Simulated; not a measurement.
# NH3 on Ta(110), ontop start, 2x2 cell: photoemission fingerprints, part 2 of 4

Aim: how the adsorbate changes the work function, the valence spectrum and the core levels in NH3 on Ta(110), ontop start, 2x2 cell. Spin–orbit coupling is left out of the bands throughout.

DFT, PBE, plane-wave PAW, default files, scalar-relativistic.

So far, work function, upper face (eV): step 2 (the clean face) 4.79.

### 3. Relaxing the atoms

System of this step: Ta16H3N. The cell holds 20 atoms: 3 H, 1 N and 16 Ta. Its edges and angles: a = 6.620 Å, b = 5.733 Å, c = 24.552 Å, α = 90.0°, β = 90.0°, γ = 54.7°. It derives from Ta. How the cell was made: adsorbate; added: NH3; site: ontop; coverage 0.25 monolayer; cell: 2x2; on one face. Regions: ad, 4 atoms (3 H and 1 N); L1, 4 atoms (4 Ta); L2, 4 atoms (4 Ta); L3, 4 atoms (4 Ta); rest, 4 atoms (4 Ta). Vacuum lies along c.

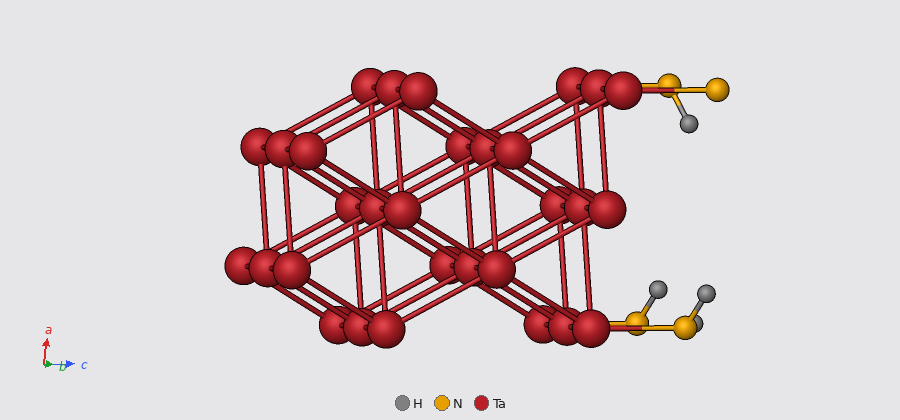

The cell of this step (hydrogen grey, nitrogen orange, tantalum red). Some periodic images of atoms are drawn too.

The cut or typed positions aren't at rest, and spectra shift with geometry, so the relaxation comes first. 8 atoms are held to stand for the bulk. A dipole correction cancels the field between unlike faces.

Input file input.yaml:

```yaml
crystal:
  lattice:
    - [6.62, 0.0, 0.0]
    - [3.31, 4.6810468915, 0.0]
    - [0.0, 0.0, 24.5515703372]
  atoms:
    - { symbol: H, position: [0.144842355, 0.0, 0.694520558] }
    - { symbol: H, position: [0.843901038, 0.173038215, 0.694520558] }
    - { symbol: H, position: [0.016365783, 0.826961785, 0.694520558] }
    - { symbol: "N", position: [0.002102277, 0.0, 0.679042933] }
    - { symbol: Ta, position: [0.0, 0.0, 0.59147216] }
    - { symbol: Ta, position: [0.5, 0.0, 0.59147216] }
    - { symbol: Ta, position: [0.0, 0.5, 0.59147216] }
    - { symbol: Ta, position: [0.5, 0.5, 0.59147216] }
    - { symbol: Ta, position: [0.75, 0.5, 0.496141254] }
    - { symbol: Ta, position: [0.25, 0.5, 0.496141254] }
    - { symbol: Ta, position: [0.75, 0.0, 0.496141254] }
    - { symbol: Ta, position: [0.25, 0.0, 0.496141254] }
    - { symbol: Ta, position: [0.0, 0.0, 0.400810348] }
    - { symbol: Ta, position: [0.5, 0.0, 0.400810348] }
    - { symbol: Ta, position: [0.0, 0.5, 0.400810348] }
    - { symbol: Ta, position: [0.5, 0.5, 0.400810348] }
    - { symbol: Ta, position: [0.75, 0.5, 0.305479442] }
    - { symbol: Ta, position: [0.25, 0.5, 0.305479442] }
    - { symbol: Ta, position: [0.75, 0.0, 0.305479442] }
    - { symbol: Ta, position: [0.25, 0.0, 0.305479442] }
kpoints:
  mp_grid: { grid: [6, 6, 1] }
scf:
  occupations: { method: fermi_dirac, width: 0.05 }
  n_extra_bands: 16
hamiltonian:
  xc: pbe
  pseudopotentials: { kind: paw }
output:
  forces: true
  write_potential: true
  volumetric_format: []
efield:
  axis: 3
  dipole_correction: true
relax:
  f_tol: 0.03
  max_steps: 45
  constraints: [{ sites: [12, 13, 14, 15, 16, 17, 18, 19] }]
```

Run with:

```bash
$ dft run input.yaml --threads 8 --pin off --max-ram 20480MiB --backend cpu --events-out ev --progress --plain --runs-dir out
```

Numbers of over 12 decimals in the logs are rounded to 6 here.

What it wrote:

```text
[...]
Crystal: 20 atoms, lattice volume = 760.817 Å³
Basis set: ecut = 420 eV, 14875 PW (Γ), exchange–correlation on 90×80×360 points (8 copies of the dense FFT grid, shifted against one another)
Bands: 124, of which v1, the nominal top of the filled ones, is band 108 counted from 1 (107 counted from 0)
Symmetry: 1 space group operations
[...]
k-points: 20 of 36 (time reversal used)
[...]
SCF iter   1: F=—  HF=-159340.325127 eV  |F-HF|=—  |Δ(HF+E_count)|=         —  Δρ=1.05e-2  dr2=3.73e1  ethr=1.77e-3  p=0.384 e·Å  D=9.13e-2 V/Å  ΔV_dip=-2.24 eV  dr2_dipole=2.16e1  V_vac-E_F(+/−)=2.90/5.15 eV  ⟨swp⟩=12.9  Hψ=12931  notcnv=0  defer=4
[...]
SCF iter   7: F=-159339.838907 eV  HF=-159339.838909 eV  |F-HF|=2.33e-6  |Δ(HF+E_count)|=   3.43e-6  Δρ=1.39e-5  dr2=3.99e-6  ethr=1.04e-8  p=0.323 e·Å  D=7.68e-2 V/Å  ΔV_dip=-1.89 eV  dr2_dipole=2.73e-7  V_vac-E_F(+/−)=2.94/4.82 eV  ⟨swp⟩=14.0  Hψ=23983  notcnv=0
SCF 1 converged in 7 iterations: F = -159339.838907 eV  dr2 = 3.99e-6
  Residual-converged pass: ⟨swp⟩=1.0  Hψ=2560  notcnv=0  max |occ|·‖R‖ = 7.0e-9 eV (tolerance 1.0e-8 eV)  dr2=3.99e-6  dr2_onsite=1.83e-8  max |Δocc| = 1.1e-10
[...]
relax step   1: F+E_penalty+E_count = -159339.83890655 eV  Δ(F+E_penalty+E_count) = +0.000e0 eV  max|allowed force component| = 1.663e0 eV/Å  Δτ_max = 0.0000 Å  (7 SCF iters, dr2 threshold 2.25e-5 eV, accepted)
[...]
SCF iter   6: F=-159340.160651 eV  HF=-159340.160663 eV  |F-HF|=1.15e-5  |Δ(HF+E_count)|=   6.45e-5  Δρ=4.07e-5  dr2=2.98e-5  ethr=4.63e-8  p=0.384 e·Å  D=9.14e-2 V/Å  ΔV_dip=-2.24 eV  dr2_dipole=4.67e-6  V_vac-E_F(+/−)=2.57/4.82 eV  ⟨swp⟩=13.9  Hψ=26315  notcnv=0
SCF 2 converged in 6 iterations: F = -159340.160651 eV  dr2 = 2.98e-5
[...]
relax step   2: F+E_penalty+E_count = -159340.16065145 eV  Δ(F+E_penalty+E_count) = -3.217e-1 eV  max|allowed force component| = 6.375e-1 eV/Å  Δτ_max = 0.1949 Å  (6 SCF iters, dr2 threshold 1.00e-4 eV, accepted)
[...]
SCF iter   6: F=-159340.251012 eV  HF=-159340.251017 eV  |F-HF|=5.14e-6  |Δ(HF+E_count)|=   5.63e-6  Δρ=2.16e-5  dr2=9.11e-6  ethr=1.18e-8  p=0.406 e·Å  D=9.66e-2 V/Å  ΔV_dip=-2.37 eV  dr2_dipole=2.04e-6  V_vac-E_F(+/−)=2.44/4.81 eV  ⟨swp⟩=13.8  Hψ=25504  notcnv=0
SCF 3 converged in 6 iterations: F = -159340.251012 eV  dr2 = 9.11e-6
relax step   3: F+E_penalty+E_count = -159340.25101164 eV  Δ(F+E_penalty+E_count) = -9.036e-2 eV  max|allowed force component| = 4.248e-1 eV/Å  Δτ_max = 0.1943 Å  (6 SCF iters, dr2 threshold 2.54e-5 eV, accepted)
[...]
relax step   4: F+E_penalty+E_count = -159340.26052426 eV  Δ(F+E_penalty+E_count) = -9.513e-3 eV  max|allowed force component| = 1.252e-1 eV/Å  Δτ_max = 0.0480 Å  (5 SCF iters, dr2 threshold 2.65e-5 eV, accepted)
[...]
relax step   5: F+E_penalty+E_count = -159340.26017563 eV  Δ(F+E_penalty+E_count) = +3.486e-4 eV  max|allowed force component| = 4.218e-1 eV/Å  Δτ_max = 0.0600 Å  (6 SCF iters, dr2 threshold 1.36e-6 eV, rejected (line search))
SCF iter   1: F=—  HF=-159340.265972 eV  |F-HF|=—  |Δ(HF+E_count)|=         —  Δρ=1.00e-3  dr2=9.93e-3  ethr=2.35e-5  p=0.377 e·Å  D=8.97e-2 V/Å  ΔV_dip=-2.20 eV  dr2_dipole=2.93e-3  V_vac-E_F(+/−)=2.61/4.81 eV  ⟨swp⟩=3.0  Hψ=4912  notcnv=0  defer=31
[...]
SCF iter   7: F=-159340.265097 eV  HF=-159340.265097 eV  |F-HF|=1.25e-8  |Δ(HF+E_count)|=   3.08e-8  Δρ=9.79e-7  dr2=2.29e-8  ethr=4.63e-11  p=0.386 e·Å  D=9.19e-2 V/Å  ΔV_dip=-2.26 eV  dr2_dipole=2.02e-9  V_vac-E_F(+/−)=2.56/4.81 eV  ⟨swp⟩=12.0  Hψ=19697  notcnv=0
SCF 6 converged in 7 iterations: F = -159340.265097 eV  dr2 = 2.29e-8
relax step   6: F+E_penalty+E_count = -159340.26509730 eV  Δ(F+E_penalty+E_count) = -4.573e-3 eV  max|allowed force component| = 2.260e-2 eV/Å  Δτ_max = 0.0300 Å  (7 SCF iters, accepted)
NSCF: frozen V_eff on 20 k-points
[...]
SCF converged after 7 iterations
Free energy (F): -159340.265097 eV
[...]
Internal energy: -159340.059261 eV  (E = F + TS)
E sigma→0 (E₀):  -159340.162179 eV
Entropy (-TS):   -0.205836 eV (-10.292 meV/atom)
Fermi energy:    5.188241 eV
Dipole field:    D = 0.091837 V/Å  (p = 0.386131 e·Å, saw-weighted, corrected)
Work function:   Φ+ = 2.5573 eV   Φ− = 4.8119 eV
[...]
--- Forces (eV/Å), atoms counted from 1 ---
  atom   1  H      0.01955663    -0.00025967    -0.01055889
  atom   2  H     -0.00309251     0.01068698    -0.01533023
  atom   3  H     -0.00246257    -0.00998062    -0.01531311
  atom   4  N     -0.01348300    -0.00044076     0.00547856
  atom   5  Ta    -0.00795924     0.00011691     0.02260400
  atom   6  Ta     0.00931232     0.00005591    -0.00431481
  atom   7  Ta     0.00055083    -0.00058139    -0.00280747
  atom   8  Ta     0.00063983     0.00038128    -0.00279942
  atom   9  Ta     0.00558129    -0.00847069     0.00381845
  atom  10  Ta     0.00554110     0.00851180     0.00384094
  atom  11  Ta    -0.01115348    -0.00001036    -0.00267891
  atom  12  Ta    -0.00411274     0.00000693     0.01580474
  atom  13  Ta    -0.01232382     0.00000343    -0.33766941
  atom  14  Ta     0.00008590    -0.00000533    -0.54212392
  atom  15  Ta     0.00186791    -0.00665056    -0.45566574
  atom  16  Ta     0.00186580     0.00663875    -0.45567169
  atom  17  Ta     0.00180099    -0.02739900     0.45678791
  atom  18  Ta     0.00180043     0.02740266     0.45679070
  atom  19  Ta    -0.05348001    -0.00000168     0.44463863
  atom  20  Ta     0.05947455    -0.00000198     0.43506902
  max |Σ_I F_I| component: 1.01e-4 eV/Å
--- Band table (eV; the first three rows and the last of 20) ---
  k-point 0: bands = [... 104 lower, 5.3080, 5.3481, 5.4857, 5.5926, 5.7438, 6.1810, 6.1930, 6.3716, ... 12 higher]
  k-point 1: bands = [... 104 lower, 5.2746, 5.4164, 5.4369, 5.6083, 5.7534, 5.8197, 5.8726, 5.8838, ... 12 higher]
  k-point 2: bands = [... 104 lower, 5.1893, 5.2056, 5.2767, 5.3572, 5.3771, 5.4888, 5.5117, 5.5669, ... 12 higher]
  k-point 19: bands = [... 104 lower, 4.7160, 4.7666, 4.8405, 4.8670, 4.8901, 4.9111, 5.1570, 5.2505, ... 12 higher]
--- Relaxed structure (6 steps of the walk, 5 accepted, 0 SCFs on fresh bases) ---
  F+E_penalty+E_count = -159340.26509730 eV   max|allowed force component| = 2.260e-2 eV/Å
  atoms:
    - { symbol: H, position: [0.146767, -0.000276191, 0.706016] }
    - { symbol: H, position: [0.839137, 0.178029, 0.706552] }
    - { symbol: H, position: [0.016748, 0.822169, 0.706546] }
    - { symbol: N, position: [0.000702551, -2.287746288491944e-5, 0.692258] }
    - { symbol: Ta, position: [-0.00365492, -7.275876222465839e-7, 0.597669] }
    - { symbol: Ta, position: [0.503031, -5.7420890861016305e-6, 0.587222] }
    - { symbol: Ta, position: [0.000967807, 0.498012, 0.586246] }
    - { symbol: Ta, position: [0.498972, 0.501995, 0.586246] }
    - { symbol: Ta, position: [0.750741, 0.498377, 0.495291] }
    - { symbol: Ta, position: [0.249119, 0.501623, 0.495290] }
    - { symbol: Ta, position: [0.750035, 4.7465212153990904e-8, 0.496501] }
    - { symbol: Ta, position: [0.249930, -1.4289014238478956e-8, 0.496924] }
    - { symbol: Ta, position: [0.0, 0.0, 0.400810348] }
    - { symbol: Ta, position: [0.5, 0.0, 0.400810348] }
    - { symbol: Ta, position: [0.0, 0.5, 0.400810348] }
    - { symbol: Ta, position: [0.500000, 0.5, 0.400810348] }
    - { symbol: Ta, position: [0.75, 0.5, 0.305479442] }
    - { symbol: Ta, position: [0.25, 0.5, 0.305479442] }
    - { symbol: Ta, position: [0.750000, 0.0, 0.305479442] }
    - { symbol: Ta, position: [0.25, 0.0, 0.305479442] }
```

Elapsed: 2.4 min, on 8 threads of Arm Neoverse V2, shared host; peak memory 3.9 GiB.

Step by step:

```csv
step,energy less that of the first step (eV),largest force component (eV/Å)
1,0.0000,1.6626
2,-0.3217,0.6375
3,-0.4121,0.4248
4,-0.4216,0.1252
5,-0.4213,0.4218
6,-0.4262,0.0226
```

Relaxation step 5 was tried and not accepted.

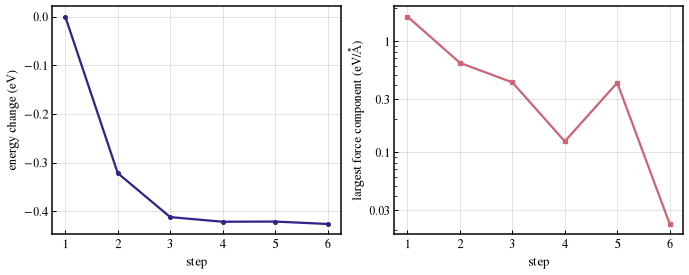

Energy and largest force along the relaxation.

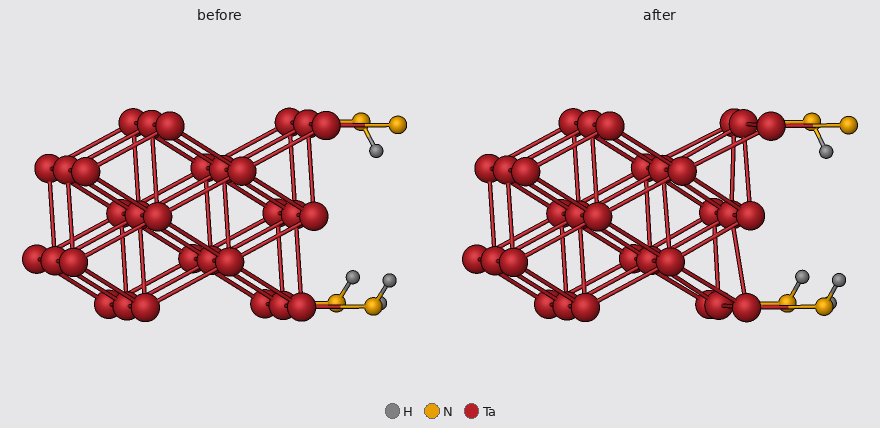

The structure before and after the relaxation, drawn at the same scale.

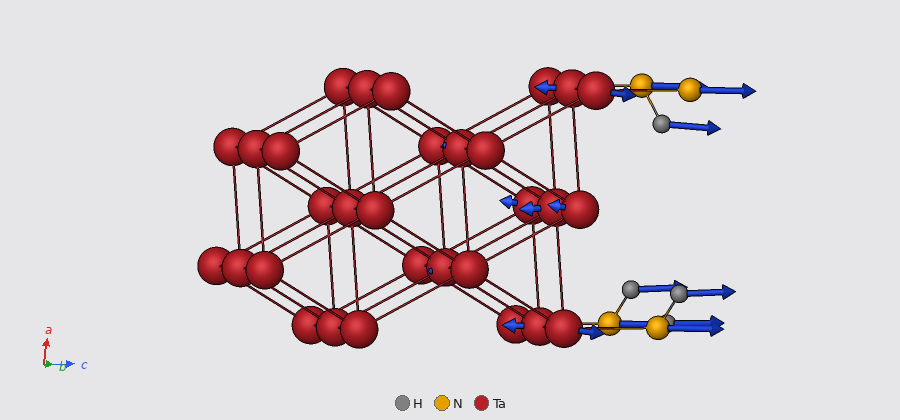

Displacements in the relaxation, exaggerated; the longest in the cell stands for 0.32 Å. Some periodic images of atoms are drawn too.

The atoms that moved most (Å):

```csv
atom,dx,dy,dz,length
N4,-0.009,0.000,0.324,0.325
H2,-0.015,0.023,0.295,0.297
H3,-0.013,-0.022,0.295,0.296
H1,0.012,-0.001,0.282,0.282
Ta5,-0.024,0.000,0.152,0.154
Ta8,0.000,0.009,-0.128,0.129
Ta7,0.000,-0.009,-0.128,0.129
Ta6,0.020,0.000,-0.104,0.106
```

This step gave:

```
free energy               : -159340.2651 eV
energy at zero smearing   : -159340.1622 eV
smearing term TS          : 0.2058 eV
Fermi energy              : 5.188 eV
symmetry operations       : 1
work function, upper face : 2.557 eV
work function, lower face : 4.812 eV
```

The relaxation ends 21 meV an atom lower, with a largest force component of 0.023 eV/Å on the free atoms. Between step 2 and this run (20 atoms) the value for the work function, upper face moves from 4.79 eV to 2.56 eV (-47 %).

(Continued in part 3 of 4.)

[Logs are printed without paths, hosts, clocks, repeated set-up lines and the standing remarks that a program may print on its own settings, such as how far it seeks lower states.]

[Hosts, paths, dates, database ids (printed as entryN), source tags and the programs' standing remarks are cut or masked in the printed files.]

[Maps of the electrostatic potential energy from the program leave out the sawtooth potential of an applied field or a dipole correction, so their vacuum need not be flat; work functions include it.]
